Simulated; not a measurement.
# Geometry relaxation of Na₂PdSe₂ (part 1 of 3)

System: Na₂PdSe₂ (10 atoms in the cell).
Method: DFT, r2SCAN+rVV10, plane waves, PAW.

The structure was built on a prototype by a generator; it need not be a known phase. The run did not end well. The geometry comes from this level: PBEsol. Figures and captions count atoms from 1; the log counts them from 0 in places.

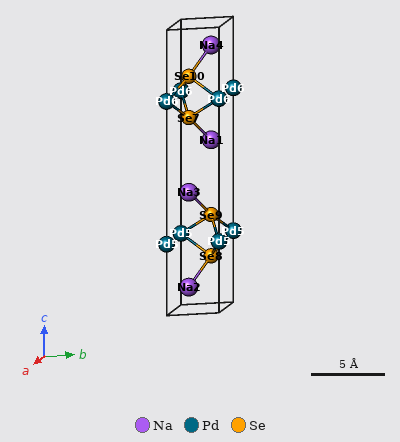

Figure 1. The starting structure (ball-and-stick view of the cell of the calculation, seen slightly off an axis; atoms are numbered from 1 in the order of the input).

## Outcome

```tsv
quantity	value
outcome	stopped at the time limit
space group (tolerance 0.01 Å)	P6₃/mmc (194)
final cell	a = 4.238 Å, b = 4.238 Å, c = 14.332 Å, α = 90.00°, β = 90.00°, γ = 120.00°
hardware	4 threads of Arm Neoverse V1, 24 GiB of memory available, shared host
wall time	7.6 min (CPU time 29 min)
peak memory	1.9 GiB
```

## What went wrong

The run was cut off by its time limit, so the output is incomplete.

## The input
```yaml
crystal:
  lattice:
    - [3.7572199375, 2.6e-09, 0.0]
    - [-1.878609971, 3.2538479122, 0.0]
    - [0.0, 0.0, 20.2674779805]
  atoms:
    - { symbol: Na, position: [0.3333333333, 0.6666666667, 0.5840143912] }
    - { symbol: Na, position: [0.6666666667, 0.3333333333, 0.0840143912] }
    - { symbol: Na, position: [0.6666666667, 0.3333333333, 0.4159856088] }
    - { symbol: Na, position: [0.3333333333, 0.6666666667, 0.9159856088] }
    - { symbol: Pd, position: [0.0, 0.0, 0.25] }
    - { symbol: Pd, position: [0.0, 0.0, 0.75] }
    - { symbol: Se, position: [0.6666666667, 0.3333333333, 0.6777546485] }
    - { symbol: Se, position: [0.3333333333, 0.6666666667, 0.1777546485] }
    - { symbol: Se, position: [0.3333333333, 0.6666666667, 0.3222453515] }
    - { symbol: Se, position: [0.6666666667, 0.3333333333, 0.8222453515] }
kpoints:
  mp_grid: { grid: [12, 12, 2] }
hamiltonian:
  xc: r2scan
  dispersion: rvv10
scf:
  occupations: { method: fermi_dirac, width: 0.03 }
relax:
  f_tol: 0.01
  cell: {}
  max_steps: 120
output:
  write_density: true
  write_potential: true
  elf: true
  volumetric_format: npy
```

Command:
```bash
dft run input.yaml --threads 4 --pin off --max-ram 4608MiB --backend cpu --events-out ev --progress --plain --runs-dir out
```

## What the program printed
```
Engine: dft, aarch64-unknown-linux-gnu
Pseudopotentials: kind: paw
Pseudopotential: Na, paw, valence charge 9, recommended cutoff 500 eV (meta_gga), Na.paw
Pseudopotential: Pd, paw, valence charge 18, recommended cutoff 500 eV (meta_gga), Pd.paw
Pseudopotential: Se, paw, valence charge 16, recommended cutoff 500 eV (meta_gga), Se.paw
Functional definition: r2SCAN+rVV10
  parameter k0 = 0.174
  parameter k1 = 0.065
  parameter a1 = 4.9479
  exchange = r2scan_x(k0 = k0, k1 = k1, a1 = a1)
  correlation = r2scan_c + rvv10(11.95, 0.0093)
Crystal: 10 atoms, lattice volume = 247.778 Å³
Basis set: ecut = 500 eV, 6241 PW (Γ), exchange–correlation on 128×128×720 points (64 copies of the dense FFT grid, shifted against one another)
Bands: 82, of which v1, the nominal top of the filled ones, is band 68 counted from 1 (67 counted from 0)
Symmetry: 24 space group operations
Space group: P63/mmc (ITA 194), of the structure as read, at distance tolerance 6.3e-5 Å
k-points: 38 of 288
Non-local potential: Na, projectors of the file, l = 0: 3, l = 1: 2, l = 2: 1
Non-local potential: Pd, projectors of the file, l = 0: 2, l = 1: 2, l = 2: 2, l = 3: 1
Non-local potential: Se, projectors of the file, l = 0: 2, l = 1: 2, l = 2: 3, l = 3: 1
PAW form: soft (Blöchl's): semilocal exchange-correlation on the pseudo side does not see the compensation charge
rVV10 density: all electrons in the spheres
PAW frozen core: Na, regenerated for the run's functional (the file was generated under x = pbe(κ = 0.804, μ = 0.2195149727645171), c = pbe(β = 0.06672455060314922))
PAW frozen core: Pd, regenerated for the run's functional (the file was generated under x = pbe(κ = 0.804, μ = 0.2195149727645171), c = pbe(β = 0.06672455060314922))
PAW frozen core: Se, regenerated for the run's functional (the file was generated under x = pbe(κ = 0.804, μ = 0.2195149727645171), c = pbe(β = 0.06672455060314922))
PAW one-centre angular grid: Na, 302 points (default); XC on 339 of its mesh's 2595 points in the sphere
PAW one-centre angular grid: Pd, 590 points (default); XC on 160 Gauss nodes
PAW one-centre angular grid: Se, 590 points (default); XC on 160 Gauss nodes
Initial density: superposition of atomic densities (neutral atoms: chi_scale 0, normalization atom), corrected by the library's trained network
Initial wavefunctions: pseudopotential atomic-orbital guess
Functional: x = r2scan, c = r2scan + rvv10(b = 11.95, C = 0.0093); τ floored in thin density (d = 2e-4 eV/Å³)
SCF iter   1: F=—  HF=-41831.396509 eV  |F-HF|=—  |Δ(HF+E_count)|=         —  Δρ=8.58e-3  dr2=1.85e-1  dr2_τ=3.49e-2  ethr=1.77e-3  ⟨swp⟩=6.0  Hψ=11277  notcnv=0  defer=33
preconditioner: auto → LDOS  [metal: Δε(μ)=0.013 eV  Ē_g=8.870 eV  σ=0.030 eV  W_gap=0.10  n_scr=68 (ndim 8)  ℏωp=16.3 eV  f_vac=0.237  D(μ)=6.61/eV (n_scr^D=56)  β→1.0]
SCF iter   2: F=—  HF=-41831.482813 eV  |F-HF|=—  |Δ(HF+E_count)|=   8.63e-2  Δρ=4.26e-3  dr2=5.26e-2  dr2_τ=8.30e-4  ethr=1.36e-4  ⟨swp⟩=2.6  Hψ=6513  notcnv=0  defer=210
SCF iter   3: F=—  HF=-41831.466160 eV  |F-HF|=—  |Δ(HF+E_count)|=   1.67e-2  Δρ=1.32e-3  dr2=6.80e-3  dr2_τ=1.70e-4  ethr=3.87e-5  ⟨swp⟩=2.1  Hψ=5740  notcnv=0  defer=210
SCF iter   4: F=—  HF=-41831.465982 eV  |F-HF|=—  |Δ(HF+E_count)|=   1.78e-4  Δρ=4.02e-4  dr2=1.19e-3  dr2_τ=3.93e-5  ethr=5.00e-6  ⟨swp⟩=2.0  Hψ=5094  notcnv=0  defer=210
SCF iter   5: F=—  HF=-41831.465787 eV  |F-HF|=—  |Δ(HF+E_count)|=   1.94e-4  Δρ=1.68e-4  dr2=8.94e-5  dr2_τ=1.45e-6  ethr=8.73e-7  ⟨swp⟩=3.0  Hψ=5218  notcnv=0  defer=210
SCF iter   6: F=—  HF=-41831.465822 eV  |F-HF|=—  |Δ(HF+E_count)|=   3.46e-5  Δρ=4.35e-5  dr2=1.19e-5  dr2_τ=1.34e-7  ethr=6.57e-8  ⟨swp⟩=2.0  Hψ=3702  notcnv=0  defer=210
SCF iter   7: F=—  HF=-41831.465822 eV  |F-HF|=—  |Δ(HF+E_count)|=   3.68e-7  Δρ=9.80e-6  dr2=7.38e-7  dr2_τ=9.48e-9  ethr=8.73e-9  ⟨swp⟩=2.0  Hψ=3656  notcnv=0  defer=210
SCF iter   8: F=-41831.465822 eV  HF=-41831.465822 eV  |F-HF|=5.98e-9  |Δ(HF+E_count)|=   3.65e-9  Δρ=2.59e-6  dr2=1.15e-8  dr2_τ=1.48e-9  ethr=7.35e-11  ⟨swp⟩=7.9  Hψ=20950  notcnv=0
SCF 1 converged in 8 iterations: F = -41831.465822 eV  dr2 = 1.15e-8
  Residual-converged pass: ⟨swp⟩=1.0  Hψ=3268  notcnv=0  max |occ|·‖R‖ = 7.1e-9 eV (tolerance 1.0e-8 eV)  dr2=1.15e-8  dr2_τ=1.48e-9  dr2_onsite=1.98e-8  max |Δocc| = 4.3e-11
  greatest PAW one-centre occupation: 1.003 electrons in one spin orbital (limit 2), on the Pd atom at site 5 (counted from 0), in its partial waves of l = 0
relax step   1: F+E_penalty+E_count = -41831.46582246 eV  Δ(F+E_penalty+E_count) = +0.000e0 eV  max|allowed force component| = 4.036e-1 eV/Å  Δτ_max = 0.0000 Å  P = +0.937 GPa  Ω = 247.778 Å³  (8 SCF iters, dr2 threshold 1.00e-7 eV, accepted)
Crystal: 10 atoms, lattice volume = 250.466 Å³
Basis set: ecut = 500 eV, 6327 PW (Γ), exchange–correlation on 128×128×720 points (64 copies of the dense FFT grid, shifted against one another)
rVV10 density: all electrons in the spheres
Initial density: handed on by an earlier stage of this run
Initial wavefunctions: those handed on with the density
iter 1 solved again at ethr=4.26e-4 eV; its pass at ethr=3.10e-3 eV (dr2=5.80e-1 eV) is discarded
SCF iter   1: F=—  HF=-41831.450764 eV  |F-HF|=—  |Δ(HF+E_count)|=         —  Δρ=7.48e-3  dr2=5.89e-1  dr2_τ=7.88e-2  ethr=4.26e-4  ⟨swp⟩=1.4  Hψ=11730  notcnv=0
preconditioner: auto → LDOS  [metal: Δε(μ)=0.054 eV  Ē_g=8.756 eV  σ=0.030 eV  W_gap=0.36  n_scr=68 (ndim 8)  ℏωp=16.3 eV  f_vac=0.234  D(μ)=4.93/eV (n_scr^D=12)  β→1.0]
SCF iter   2: F=—  HF=-41831.506527 eV  |F-HF|=—  |Δ(HF+E_count)|=   5.58e-2  Δρ=2.95e-3  dr2=5.64e-2  dr2_τ=3.80e-3  ethr=4.26e-4  ⟨swp⟩=3.1  Hψ=4653  notcnv=0
SCF iter   3: F=—  HF=-41831.498440 eV  |F-HF|=—  |Δ(HF+E_count)|=   8.09e-3  Δρ=9.75e-4  dr2=1.13e-2  dr2_τ=1.45e-4  ethr=4.15e-5  ⟨swp⟩=3.0  Hψ=4799  notcnv=0  defer=47
SCF iter   4: F=—  HF=-41831.496757 eV  |F-HF|=—  |Δ(HF+E_count)|=   1.68e-3  Δρ=2.93e-4  dr2=7.07e-4  dr2_τ=7.44e-6  ethr=8.34e-6  ⟨swp⟩=2.0  Hψ=4277  notcnv=0  defer=57
SCF iter   5: F=—  HF=-41831.496752 eV  |F-HF|=—  |Δ(HF+E_count)|=   5.26e-6  Δρ=8.55e-5  dr2=3.94e-5  dr2_τ=6.58e-7  ethr=5.20e-7  ⟨swp⟩=2.0  Hψ=3368  notcnv=0  defer=57
SCF iter   6: F=—  HF=-41831.496748 eV  |F-HF|=—  |Δ(HF+E_count)|=   3.54e-6  Δρ=2.69e-5  dr2=3.49e-6  dr2_τ=1.83e-7  ethr=2.90e-8  ⟨swp⟩=2.0  Hψ=5177  notcnv=0  defer=57
SCF iter   7: F=-41831.496747 eV  HF=-41831.496748 eV  |F-HF|=3.84e-7  |Δ(HF+E_count)|=   6.89e-7  Δρ=1.17e-5  dr2=5.85e-7  dr2_τ=6.61e-9  ethr=7.35e-10  ⟨swp⟩=8.0  Hψ=23276  notcnv=0
SCF 2 converged in 7 iterations: F = -41831.496747 eV  dr2 = 5.85e-7
[... from here on the iterations of each SCF are left out, up to the last one ...]
relax step   2: F+E_penalty+E_count = -41831.49674733 eV  Δ(F+E_penalty+E_count) = -3.092e-2 eV  max|allowed force component| = 1.116e-1 eV/Å  Δτ_max = 0.0562 Å  P = -0.493 GPa  Ω = 250.466 Å³  energy of the carried Pulay correction = -7.400e-4 eV  (7 SCF iters, dr2 threshold 1.00e-6 eV, accepted)
Crystal: 10 atoms, lattice volume = 252.985 Å³
Basis set: ecut = 500 eV, 6339 PW (Γ), exchange–correlation on 128×128×720 points (64 copies of the dense FFT grid, shifted against one another)
rVV10 density: all electrons in the spheres
preconditioner: auto → LDOS  [metal: Δε(μ)=0.022 eV  Ē_g=8.833 eV  σ=0.030 eV  W_gap=0.18  n_scr=80 (ndim 8)  ℏωp=16.2 eV  f_vac=0.251  D(μ)=5.97/eV (n_scr^D=42)  β→1.0]
SCF 3 converged in 7 iterations: F = -41831.517444 eV  dr2 = 6.88e-7
relax step   3: F+E_penalty+E_count = -41831.51744387 eV  Δ(F+E_penalty+E_count) = -2.070e-2 eV  max|allowed force component| = 1.037e-2 eV/Å  Δτ_max = 0.0853 Å  P = +0.003 GPa  Ω = 252.985 Å³  energy of the carried Pulay correction = -1.426e-3 eV  (7 SCF iters, dr2 threshold 1.00e-6 eV, accepted)
Crystal: 10 atoms, lattice volume = 252.671 Å³
Basis set: ecut = 500 eV, 6319 PW (Γ), exchange–correlation on 128×128×720 points (64 copies of the dense FFT grid, shifted against one another)
rVV10 density: all electrons in the spheres
preconditioner: auto → LDOS  [metal: Δε(μ)=0.006 eV  Ē_g=8.680 eV  σ=0.030 eV  W_gap=0.05  n_scr=68 (ndim 8)  ℏωp=16.2 eV  f_vac=0.253  D(μ)=5.46/eV (n_scr^D=30)  β→1.0]
SCF 4 converged in 6 iterations: F = -41831.524507 eV  dr2 = 5.75e-8
relax step   4: F+E_penalty+E_count = -41831.52450708 eV  Δ(F+E_penalty+E_count) = -7.063e-3 eV  max|allowed force component| = 2.260e-2 eV/Å  Δτ_max = 0.0054 Å  P = +0.077 GPa  Ω = 252.671 Å³  energy of the carried Pulay correction = -1.341e-3 eV  (6 SCF iters, dr2 threshold 3.62e-7 eV, accepted)
Crystal: 10 atoms, lattice volume = 250.400 Å³
Basis set: ecut = 500 eV, 6269 PW (Γ), exchange–correlation on 128×128×720 points (64 copies of the dense FFT grid, shifted against one another)
rVV10 density: all electrons in the spheres
preconditioner: auto → LDOS  [metal: Δε(μ)=0.015 eV  Ē_g=8.675 eV  σ=0.030 eV  W_gap=0.12  n_scr=68 (ndim 8)  ℏωp=16.3 eV  f_vac=0.243  D(μ)=5.35/eV (n_scr^D=30)  β→1.0]
SCF 5 converged in 7 iterations: F = -41831.538418 eV  dr2 = 3.49e-8
relax step   5: F+E_penalty+E_count = -41831.53841804 eV  Δ(F+E_penalty+E_count) = -1.391e-2 eV  max|allowed force component| = 5.030e-2 eV/Å  Δτ_max = 0.0308 Å  P = +0.101 GPa  Ω = 250.400 Å³  energy of the carried Pulay correction = -7.218e-4 eV  (7 SCF iters, dr2 threshold 9.38e-8 eV, accepted)
Crystal: 10 atoms, lattice volume = 245.697 Å³
Basis set: ecut = 500 eV, 6181 PW (Γ), exchange–correlation on 128×128×720 points (64 copies of the dense FFT grid, shifted against one another)
rVV10 density: all electrons in the spheres
preconditioner: auto → LDOS  [metal: Δε(μ)=0.003 eV  Ē_g=8.667 eV  σ=0.030 eV  W_gap=0.03  n_scr=68 (ndim 8)  ℏωp=16.4 eV  f_vac=0.222  D(μ)=7.06/eV (n_scr^D=54)  β→1.0]
SCF 6 converged in 9 iterations: F = -41831.558366 eV  dr2 = 3.80e-8
  Residual-converged pass: ⟨swp⟩=1.0  Hψ=3269  notcnv=0  max |occ|·‖R‖ = 7.0e-9 eV (tolerance 1.0e-8 eV)  dr2=3.80e-8  dr2_τ=4.13e-10  dr2_onsite=1.44e-8  max |Δocc| = 9.5e-11
relax step   6: F+E_penalty+E_count = -41831.55836643 eV  Δ(F+E_penalty+E_count) = -1.995e-2 eV  max|allowed force component| = 1.528e-1 eV/Å  Δτ_max = 0.0591 Å  P = +0.174 GPa  Ω = 245.697 Å³  energy of the carried Pulay correction = +5.785e-4 eV  (9 SCF iters, dr2 threshold 1.58e-7 eV, accepted)
Crystal: 10 atoms, lattice volume = 241.056 Å³
Basis set: ecut = 500 eV, 6177 PW (Γ), exchange–correlation on 128×128×720 points (64 copies of the dense FFT grid, shifted against one another)
rVV10 density: all electrons in the spheres
preconditioner: auto → LDOS  [metal: Δε(μ)=0.015 eV  Ē_g=8.723 eV  σ=0.030 eV  W_gap=0.12  n_scr=66 (ndim 8)  ℏωp=16.6 eV  f_vac=0.202  D(μ)=6.72/eV (n_scr^D=54)  β→1.0]
SCF 7 converged in 7 iterations: F = -41831.607293 eV  dr2 = 2.22e-7
relax step   7: F+E_penalty+E_count = -41831.60729304 eV  Δ(F+E_penalty+E_count) = -4.893e-2 eV  max|allowed force component| = 2.296e-1 eV/Å  Δτ_max = 0.0682 Å  P = +0.271 GPa  Ω = 241.056 Å³  energy of the carried Pulay correction = +1.886e-3 eV  (7 SCF iters, dr2 threshold 1.00e-6 eV, accepted)
Crystal: 10 atoms, lattice volume = 234.803 Å³
Basis set: ecut = 500 eV, 6007 PW (Γ), exchange–correlation on 128×128×720 points (64 copies of the dense FFT grid, shifted against one another)
rVV10 density: all electrons in the spheres
preconditioner: auto → LDOS  [metal: Δε(μ)=0.013 eV  Ē_g=8.727 eV  σ=0.030 eV  W_gap=0.11  n_scr=66 (ndim 8)  ℏωp=16.8 eV  f_vac=0.180  D(μ)=7.71/eV (n_scr^D=66)  β→1.0]
SCF 8 converged in 8 iterations: F = -41831.656492 eV  dr2 = 3.32e-7
relax step   8: F+E_penalty+E_count = -41831.65649230 eV  Δ(F+E_penalty+E_count) = -4.920e-2 eV  max|allowed force component| = 3.229e-1 eV/Å  Δτ_max = 0.0743 Å  P = +0.439 GPa  Ω = 234.803 Å³  energy of the carried Pulay correction = +3.688e-3 eV  (8 SCF iters, dr2 threshold 1.00e-6 eV, accepted)
Crystal: 10 atoms, lattice volume = 227.419 Å³
Basis set: ecut = 500 eV, 5787 PW (Γ), exchange–correlation on 128×128×720 points (64 copies of the dense FFT grid, shifted against one another)
rVV10 density: all electrons in the spheres
preconditioner: auto → LDOS  [metal: Δε(μ)=0.037 eV  Ē_g=8.802 eV  σ=0.030 eV  W_gap=0.29  n_scr=66 (ndim 8)  ℏωp=17.1 eV  f_vac=0.150  D(μ)=7.13/eV (n_scr^D=52)  β→1.0]
SCF 9 converged in 8 iterations: F = -41831.714086 eV  dr2 = 1.56e-7
relax step   9: F+E_penalty+E_count = -41831.71408622 eV  Δ(F+E_penalty+E_count) = -5.759e-2 eV  max|allowed force component| = 4.565e-1 eV/Å  Δτ_max = 0.0816 Å  P = +0.770 GPa  Ω = 227.419 Å³  energy of the carried Pulay correction = +5.877e-3 eV  (8 SCF iters, dr2 threshold 1.00e-6 eV, accepted)
Crystal: 10 atoms, lattice volume = 219.850 Å³
Basis set: ecut = 500 eV, 5627 PW (Γ), exchange–correlation on 128×128×720 points (64 copies of the dense FFT grid, shifted against one another)
rVV10 density: all electrons in the spheres
preconditioner: auto → LDOS  [metal: Δε(μ)=0.024 eV  Ē_g=8.856 eV  σ=0.030 eV  W_gap=0.20  n_scr=64 (ndim 8)  ℏωp=17.4 eV  f_vac=0.117  D(μ)=7.64/eV (n_scr^D=64)  β→1.0]
SCF 10 converged in 8 iterations: F = -41831.823194 eV  dr2 = 7.23e-7
relax step  10: F+E_penalty+E_count = -41831.82319361 eV  Δ(F+E_penalty+E_count) = -1.091e-1 eV  max|allowed force component| = 2.524e-1 eV/Å  Δτ_max = 0.1484 Å  P = +0.797 GPa  Ω = 219.850 Å³  energy of the carried Pulay correction = +8.193e-3 eV  (8 SCF iters, dr2 threshold 1.00e-6 eV, accepted)
Crystal: 10 atoms, lattice volume = 231.838 Å³
Basis set: ecut = 500 eV, 5883 PW (Γ), exchange–correlation on 128×128×720 points (64 copies of the dense FFT grid, shifted against one another)
rVV10 density: all electrons in the spheres
preconditioner: auto → LDOS  [metal: Δε(μ)=0.008 eV  Ē_g=8.811 eV  σ=0.030 eV  W_gap=0.07  n_scr=66 (ndim 8)  ℏωp=16.9 eV  f_vac=0.131  D(μ)=10.06/eV (n_scr^D=78)  β→1.0]
SCF 11 converged in 9 iterations: F = -41831.699241 eV  dr2 = 3.52e-8
relax step  11: F+E_penalty+E_count = -41831.69924125 eV  Δ(F+E_penalty+E_count) = +1.240e-1 eV  max|allowed force component| = 4.920e-1 eV/Å  Δτ_max = 0.0467 Å  P = -1.386 GPa  Ω = 231.838 Å³  energy of the carried Pulay correction = +4.559e-3 eV  (9 SCF iters, dr2 threshold 1.00e-6 eV, rejected (line search))
Crystal: 10 atoms, lattice volume = 225.101 Å³
Basis set: ecut = 500 eV, 5699 PW (Γ), exchange–correlation on 128×128×720 points (64 copies of the dense FFT grid, shifted against one another)
rVV10 density: all electrons in the spheres
preconditioner: auto → LDOS  [metal: Δε(μ)=0.007 eV  Ē_g=8.841 eV  σ=0.030 eV  W_gap=0.06  n_scr=64 (ndim 8)  ℏωp=17.1 eV  f_vac=0.123  D(μ)=11.80/eV (n_scr^D=108)  β→1.0]
SCF 12 converged in 12 iterations: F = -41831.836437 eV  dr2 = 5.01e-11
relax step  12: F+E_penalty+E_count = -41831.83643716 eV  Δ(F+E_penalty+E_count) = -1.324e-2 eV  max|allowed force component| = 7.043e-2 eV/Å  Δτ_max = 0.0643 Å  P = -0.496 GPa  Ω = 225.101 Å³  energy of the carried Pulay correction = +6.579e-3 eV  (12 SCF iters, accepted)
Crystal: 10 atoms, lattice volume = 222.482 Å³
Basis set: ecut = 500 eV, 5651 PW (Γ), exchange–correlation on 128×128×720 points (64 copies of the dense FFT grid, shifted against one another)
rVV10 density: all electrons in the spheres
preconditioner: auto → LDOS  [metal: Δε(μ)=0.009 eV  Ē_g=8.959 eV  σ=0.030 eV  W_gap=0.07  n_scr=64 (ndim 8)  ℏωp=17.2 eV  f_vac=0.123  D(μ)=11.71/eV (n_scr^D=98)  β→1.0]
SCF 13 converged in 8 iterations: F = -41831.832830 eV  dr2 = 9.18e-7
relax step  13: F+E_penalty+E_count = -41831.83282970 eV  Δ(F+E_penalty+E_count) = +3.607e-3 eV  max|allowed force component| = 1.176e-1 eV/Å  Δτ_max = 0.0721 Å  P = +0.307 GPa  Ω = 222.482 Å³  energy of the carried Pulay correction = +7.379e-3 eV  (8 SCF iters, dr2 threshold 1.00e-6 eV, rejected (line search))
Crystal: 10 atoms, lattice volume = 222.898 Å³
rVV10 density: all electrons in the spheres
iter 1 solved again at ethr=3.11e-5 eV; its pass at ethr=3.10e-3 eV (dr2=4.23e-2 eV) is discarded
```
